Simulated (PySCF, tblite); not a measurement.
# C2H11AsGe2: geometry, infrared bands and NMR shifts

Wanted: the infrared bands and NMR shifts of C2H11AsGe2 (`C[C@@H]([GeH3])[AsH][GeH3]`), by calculation.

The runs use tblite 0.8.0 and PySCF 2.14.0, with density-fitted response routines of our own; the level of theory stands in each step. All values are computed, except where a source is named. Atoms count from 0, in the outputs and in this text.

**1. The molecule as given**

16 atoms, charge 0, multiplicity 1; geometry from: force field or distance geometry start.

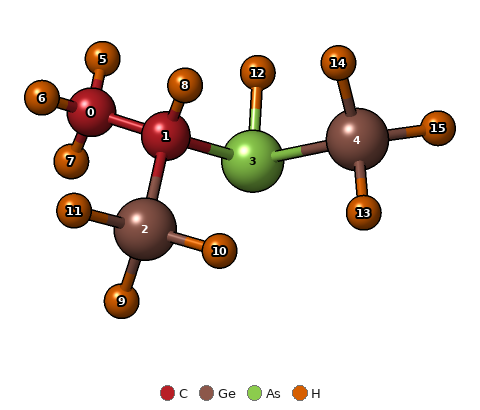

As it starts; carbon red, germanium brown, arsenic green, hydrogen orange, atoms numbered; sticks join atoms by distance.

**2. Geometry optimisation with GFN2-xTB**

Job settings and geometry (Å):

```
{"job": {"kind": "relax", "xc": "GFN2-xTB", "basis": "xTB"}, "charge": 0, "multiplicity": 1}
C     -1.224100     1.639100    -0.629000
C     -0.406000     0.522300    -0.033500
Ge    -1.557100    -0.952800     0.524800
As     0.904600    -0.132300    -1.363500
Ge     2.363400    -1.088700     0.310000
H     -0.576900     2.483300    -0.926200
H     -1.965200     2.019700     0.113600
H     -1.772900     1.285600    -1.521100
H      0.140000     0.900700     0.869700
H     -2.282500    -1.531000    -0.722400
H     -0.736700    -2.062400     1.206300
H     -2.629900    -0.420000     1.520800
H      1.690100     1.211400    -1.344100
H      1.786300    -2.433600     0.800700
H      2.502800    -0.096800     1.495800
H      3.756500    -1.335700    -0.313500
```

Run with:

```sh
OMP_NUM_THREADS=1 python probes_run.py task.json out
```

The driver reads the jobs from task.json and runs them one after another.

Output:

```text
step      E/eV     max force
  0    -437.53869    0.880
  1    -437.60564    0.548
  2    -437.66806    0.617
  3    -437.69623    0.441
  4    -437.71773    0.378
  5    -437.72781    0.287
  6    -437.73507    0.252
  7    -437.73952    0.182
  8    -437.74310    0.161
  9    -437.74538    0.126
 10    -437.74720    0.138
 11    -437.74866    0.112
 12    -437.74995    0.109
 13    -437.75109    0.110
 14    -437.75205    0.093
 15    -437.75277    0.092
 16    -437.75326    0.057
 17    -437.75359    0.056
 18    -437.75387    0.044
 19    -437.75414    0.057
 20    -437.75438    0.050
 21    -437.75461    0.054
 22    -437.75484    0.049
 23    -437.75509    0.038
 24    -437.75534    0.036
 25    -437.75556    0.042
 26    -437.75576    0.042
 27    -437.75598    0.035
 28    -437.75620    0.041
 29    -437.75639    0.033
 30    -437.75656    0.033
 31    -437.75674    0.036
 32    -437.75696    0.037
 33    -437.75719    0.037
 34    -437.75738    0.036
 35    -437.75751    0.027
 36    -437.75763    0.026
 37    -437.75778    0.031
 38    -437.75798    0.040
 39    -437.75823    0.051
 40    -437.75847    0.042
 41    -437.75864    0.033
 42    -437.75874    0.027
 43    -437.75882    0.022
 44    -437.75890    0.019
 45    -437.75898    0.022
 46    -437.75904    0.023
 47    -437.75910    0.020
 48    -437.75917    0.024
 49    -437.75924    0.019
 50    -437.75928    0.013
 51    -437.75930    0.011
 52    -437.75932    0.014
 53    -437.75935    0.018
 54    -437.75939    0.017
 55    -437.75944    0.021
 56    -437.75948    0.016
 57    -437.75951    0.015
 58    -437.75954    0.016
 59    -437.75958    0.021
 60    -437.75964    0.023
 61    -437.75969    0.021
 62    -437.75974    0.022
 63    -437.75980    0.024
 64    -437.75986    0.026
 65    -437.75994    0.030
 66    -437.76005    0.027
 67    -437.76014    0.021
 68    -437.76021    0.016
 69    -437.76026    0.017
 70    -437.76033    0.020
 71    -437.76039    0.019
 72    -437.76046    0.016
 73    -437.76050    0.016
 74    -437.76054    0.014
 75    -437.76057    0.013
 76    -437.76060    0.012
 77    -437.76061    0.009
```

Relaxation path: (not every step is listed)

```tsv
step	energy from step 0 (eV)	largest force (eV/Å)
0	0.0000	0.8803
1	-0.0670	0.5481
2	-0.1294	0.6172
3	-0.1575	0.4407
4	-0.1790	0.3784
5	-0.1891	0.2868
6	-0.1964	0.2524
7	-0.2008	0.1824
8	-0.2044	0.1614
14	-0.2134	0.0927
20	-0.2157	0.0497
26	-0.2171	0.0417
32	-0.2183	0.0371
38	-0.2193	0.0400
44	-0.2202	0.0187
50	-0.2206	0.0131
56	-0.2208	0.0161
62	-0.2211	0.0216
68	-0.2215	0.0161
72	-0.2218	0.0161
73	-0.2218	0.0158
74	-0.2219	0.0139
75	-0.2219	0.0128
76	-0.2219	0.0120
77	-0.2219	0.0093
```

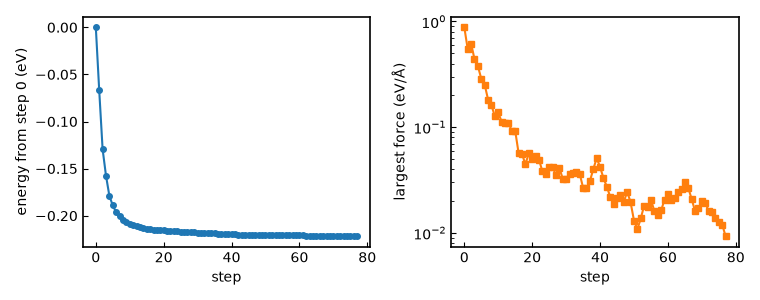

Energy and largest force along the relaxation.

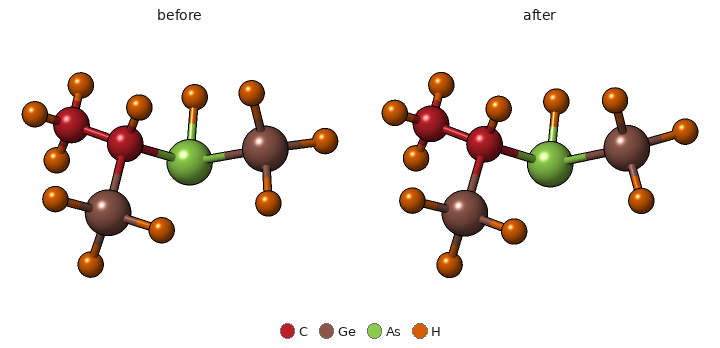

The geometry before (left) and after (right).

Distances of close pairs at the start and the end, largest changes first:

```tsv
bond	before (Å)	after (Å)	change (Å)
Ge2–H11	1.558	1.501	-0.057
Ge2–H9	1.554	1.499	-0.055
Ge2–H10	1.539	1.499	-0.040
Ge4–H14	1.552	1.513	-0.040
Ge4–H15	1.546	1.507	-0.039
As3–Ge4	2.417	2.379	-0.038
As3–H12	1.557	1.520	-0.036
Ge4–H13	1.544	1.508	-0.035
```

The final coordinates are the input of the step that follows.

**3. Vibrational analysis with GFN2-xTB**

Job settings and geometry (Å):

```
{"job": {"kind": "ir", "xc": "GFN2-xTB", "basis": "xTB"}, "charge": 0, "multiplicity": 1}
C     -1.226566     1.671205    -0.628701
C     -0.426581     0.522766    -0.025563
Ge    -1.634094    -0.933753     0.549917
As     0.893358    -0.175369    -1.362462
Ge     2.407804    -1.064280     0.242269
H     -0.565773     2.488957    -0.927702
H     -1.952420     2.060870     0.088139
H     -1.770336     1.336003    -1.514449
H      0.111432     0.885940     0.856240
H     -2.325027    -1.550480    -0.628902
H     -0.917379    -2.030455     1.277591
H     -2.702577    -0.400604     1.459827
H      1.682283     1.123481    -1.407926
H      2.091035    -2.471026     0.685153
H      2.486927    -0.295785     1.542736
H      3.840316    -1.158525    -0.217579
```

Output:

```text
mode    cm-1     km/mol
  1      27.3      0.09
  2      76.8      0.08
  3      83.8      0.15
  4     106.5      0.19
  5     127.3      0.92
  6     208.2      0.69
  7     235.6      1.16
  8     242.9      1.43
  9     281.7      0.93
 10     363.9     32.85
 11     397.0     32.72
 12     416.2     14.33
 13     489.8     47.96
 14     552.2     51.97
 15     619.8    147.26
 16     673.9     81.39
 17     750.4     96.12
 18     772.3    431.82
 19     803.8    684.01
 20     851.0    137.34
 21     856.3    129.86
 22     873.5    145.73
 23     881.0    132.79
 24     983.6      5.13
 25    1034.9      5.04
 26    1060.5      3.10
 27    1112.0      6.52
 28    1253.4      3.38
 29    1412.1      3.74
 30    1486.0      3.44
 31    1491.1      5.13
 32    1781.0    712.00
 33    1850.2    238.97
 34    1942.7    128.52
 35    1949.1    501.26
 36    1969.8    720.74
 37    2037.8    504.29
 38    2047.0    445.43
 39    2886.1     38.45
 40    2956.6     50.55
 41    2967.5     45.51
 42    2977.6     17.05
```

Which atoms move in the most intense modes:

```tsv
cm⁻¹	km/mol	atoms
772	431.8	H11 25 %, H10 23 %, H9 19 %, H12 15 %
804	684.0	H14 30 %, H15 29 %, H13 25 %
1781	712.0	H12 98 %
1850	239.0	H14 54 %, H13 23 %, H15 22 %
1949	501.3	H14 42 %, H13 29 %, H15 22 %
1970	720.7	H15 54 %, H13 42 %
2038	504.3	H11 56 %, H9 30 %, H10 13 %
2047	445.4	H10 56 %, H9 40 %
```

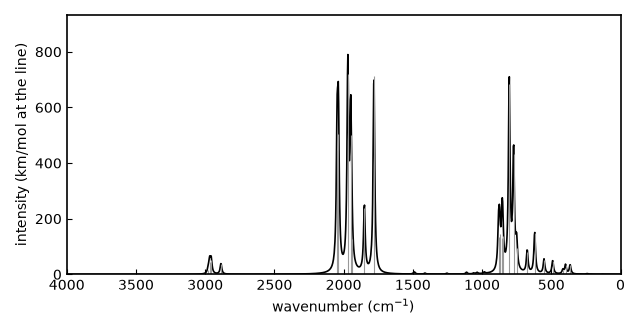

The infrared spectrum from these modes, unscaled. Lines are broadened to a width of 14 cm⁻¹ (Lorentzian).

**4. NMR shieldings: PBE0/pcSseg-1**

The job, as its differences from that of step 3:

```diff
@@ -1,2 +1,2 @@
-{"job": {"kind": "ir", "xc": "GFN2-xTB", "basis": "xTB"}, "charge": 0, "multiplicity": 1}
+{"job": {"kind": "nmr", "xc": "PBE0", "basis": "pcSseg-1"}, "charge": 0, "multiplicity": 1}
 C     -1.226566     1.671205    -0.628701
```

Level: GIAO PBE0/pcSseg-1 NMR shielding, non-relativistic, gas phase.

Output:

```text
coarse grid: 59720 points
cycle   1  E = -6471.0099202945  dE = -1.998e+00  |g| = 1.361e+00  |ddm| = 3.824e+00
cycle   2  E = -6470.9682448570  dE =  4.168e-02  |g| = 1.272e+00  |ddm| = 1.122e+00
cycle   3  E = -6471.1031767018  dE = -1.349e-01  |g| = 1.990e-01  |ddm| = 8.195e-01
cycle   4  E = -6471.1094515040  dE = -6.275e-03  |g| = 8.417e-02  |ddm| = 2.402e-01
cycle   5  E = -6471.1112801665  dE = -1.829e-03  |g| = 1.226e-02  |ddm| = 8.385e-02
cycle   6  E = -6471.1113094670  dE = -2.930e-05  |g| = 2.278e-03  |ddm| = 1.293e-02
cycle   7  E = -6471.1113103365  dE = -8.695e-07  |g| = 6.720e-04  |ddm| = 3.078e-03
final grid: 120664 points
cycle   8  E = -6471.1112067865  dE = -1.235e-07  |g| = 8.661e-04  |ddm| = 3.262e-03
cycle   9  E = -6471.1112067043  dE =  8.224e-08  |g| = 1.148e-03  |ddm| = 2.025e-03
cycle  10  E = -6471.1112069151  dE = -2.108e-07  |g| = 8.968e-05  |ddm| = 1.062e-03
cycle  11  E = -6471.1112069171  dE = -1.967e-09  |g| = 2.185e-05  |ddm| = 1.096e-04
cycle  12  E = -6471.1112069172  dE = -1.237e-10  |g| = 6.364e-06  |ddm| = 2.549e-05
converged SCF energy = -6471.1112069172

GIAO shielding tensors (ppm)
atom      isotropic    diamagn.    paramagn.     s11        s22        s33       span
  0 C      162.130     245.010     -82.880    142.545    156.636    187.208     44.663
  1 C      169.393     249.917     -80.524    154.524    170.395    183.262     28.738
  2 Ge    1543.962    2756.239   -1212.277   1447.762   1485.987   1698.136    250.374
  3 As    1720.272    2875.677   -1155.405   1497.251   1625.358   2038.208    540.957
  4 Ge    1588.755    2755.100   -1166.345   1467.412   1574.548   1724.304    256.893
  5 H       30.071      29.482       0.589     24.261     28.178     37.774     13.513
  6 H       29.903      29.061       0.842     23.933     27.338     38.438     14.506
  7 H       30.198      29.698       0.499     26.450     27.571     36.571     10.121
  8 H       29.773      33.150      -3.377     24.312     29.765     35.242     10.930
  9 H       28.286      29.768      -1.483     21.584     23.906     39.366     17.782
 10 H       28.015      30.049      -2.034     19.722     25.382     38.941     19.219
 11 H       28.100      29.632      -1.531     21.230     22.432     40.639     19.408
 12 H       28.531      30.346      -1.815     21.150     24.464     39.978     18.829
 13 H       27.974      29.058      -1.084     20.842     23.495     39.584     18.742
 14 H       27.932      29.304      -1.372     20.864     23.524     39.407     18.543
 15 H       27.865      28.397      -0.532     20.776     21.764     41.055     20.279
```

Wall time 44 s (1 thread of Arm Neoverse V2, shared host); peak memory 0.99 GiB.

The references, computed at this level on geometries of the same kind, shield at (ppm): 1H TMS 31.72, 13C TMS 186.9, 73Ge GeMe4 1331, 75As AsH3 1989. Their shielding less the atom's gives the shift. The references are single molecules in the gas phase. Shifts against hydride references such as AlH4− lie on their own scale. Atoms listed in one row are averaged.

```tsv
atoms	environment	σ (ppm)	δ (ppm)
C0	methyl carbon	162.1	24.8
C1	sp3 CH bonded to As and Ge	169.4	17.5
H13, H14, H15	hydrogen on a germanium bonded to As	27.92	3.79
H9, H10, H11	hydrogen on a germanium bonded to C	28.13	3.58
H12	hydrogen on an arsenic bonded to C, Ge	28.53	3.19
H8	hydrogen on an sp3 CH bonded to As and Ge	29.77	1.94
H5, H6, H7	hydrogen on a methyl carbon	30.06	1.66
Ge2	germanium bonded to C, 3 H	1544	-213
Ge4	germanium bonded to As, 3 H	1589	-258
As3	arsenic bonded to C, Ge, H	1720	268
```

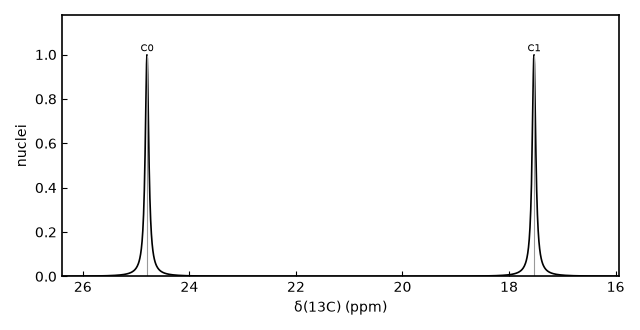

13C lines at the computed shifts, without couplings. Lines are broadened to a width of 0.08 ppm (Lorentzian).

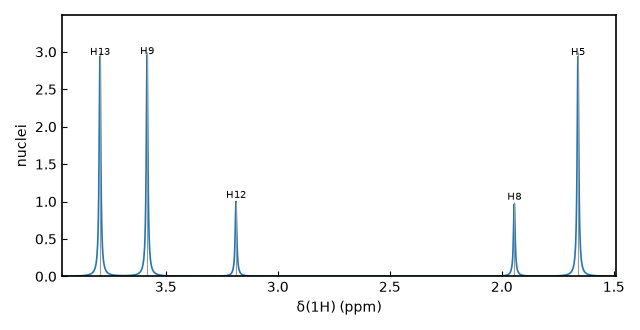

1H lines at the computed shifts, without couplings. Lines are broadened to a width of 0.01 ppm (Lorentzian).

The run also stored atomic charges by several schemes (e):

```tsv
atoms	Mulliken	IAO	Hirshfeld	ESP fit
C0	-0.19	-0.41	-0.12	-0.49
C1	-0.72	-0.48	-0.14	0.05
Ge2	0.28	0.46	0.29	0.18
As3	-0.09	0.13	0.09	-0.20
Ge4	0.12	0.25	0.21	0.23
```

Hirshfeld charges:

C0 -0.12; C1 -0.14; Ge2 0.29; As3 0.09; Ge4 0.21; H5 0.04; H6 0.04; H7 0.04; H8 0.03; H9 -0.07; H10 -0.07; H11 -0.07; H12 -0.03; H13 -0.08; H14 -0.07; H15 -0.07

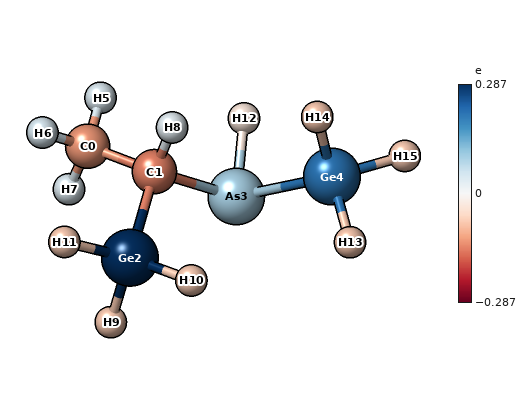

Hirshfeld charges, as colours on the atoms.

Mayer bond orders: C0–C1 1.00, C1–Ge2 0.86, C1–As3 0.96, As3–Ge4 0.95.

**5. Outcome**

| quantity | value |
| --- | --- |
| strongest single infrared mode (GFN2-xTB) | 1970 cm⁻¹, 721 km/mol |
| zero-point energy (GFN2-xTB) | 65.6 kcal/mol |
| 13C shifts against TMS (PBE0/pcSseg-1) | 24.8, 17.5 ppm |
| 1H shifts against TMS (PBE0/pcSseg-1, means over atoms taken as alike) | 3.79, 3.58, 3.19, 1.94, 1.66 ppm |
| 73Ge shifts against GeMe4 (PBE0/pcSseg-1) | -213, -258 ppm |
| 75As shifts against AsH3 (PBE0/pcSseg-1) | 268 ppm |

What this shows: Relaxing lowered the energy by 0.222 eV in 77 steps; the close pair that moved most is Ge2–H11, from 1.558 to 1.501 Å. All 42 modes are real, so the xTB geometry is a minimum. The strongest single mode, at 1970 cm⁻¹, moves mainly H15 and H13. Unscaled tight-binding wavenumbers are off by several per cent, some by more. Its intensities can rank the bands wrongly. At PBE0/pcSseg-1: The largest span, 541 ppm, is at As3, where the paramagnetic term is -1155 ppm. Spin-orbit coupling is left out, which matters for shieldings and couplings at and beside the heavy atoms.
